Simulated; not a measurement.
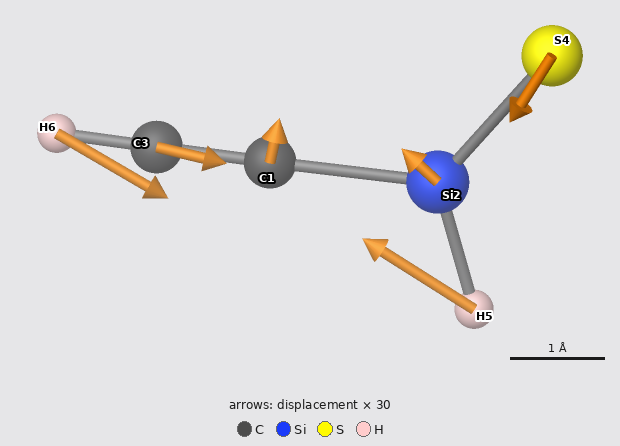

A relaxation of C$_{2}$H$_{2}$SSi. The starting structure is drawn; orange arrows show the displacements, magnified 30 times. The two geometries are superimposed by the best rigid fit.

Style: ball-and-stick. Shown at a tilt.



Method: RKS PBE0-D4/def2-TZVP. (force threshold 0.005 eV/Å; at most 200 steps)

Describe the change and its energy.

Answer. The energy falls by 1.26 kcal/mol in 6 geometry steps. The largest force component goes from 1.5 to 0.0044 eV/Å. H5 moves most after the best rigid fit: 0.048 Å. By element the largest moves are H 0.048 Å, S 0.030 Å, C 0.026 Å, Si 0.018 Å. Some distances before and after: Si2–S4 1.967 → 1.937 Å, C1–C3 1.231 → 1.208 Å, Si2–H5 1.500 → 1.479 Å, C3–H6 1.083 → 1.067 Å.

Timing: the PBE0-D4/def2-TZVP run behind this (6 atoms in its input) took 21 s on 2 threads of Arm Neoverse V2. The host was shared, and the program was a development build.
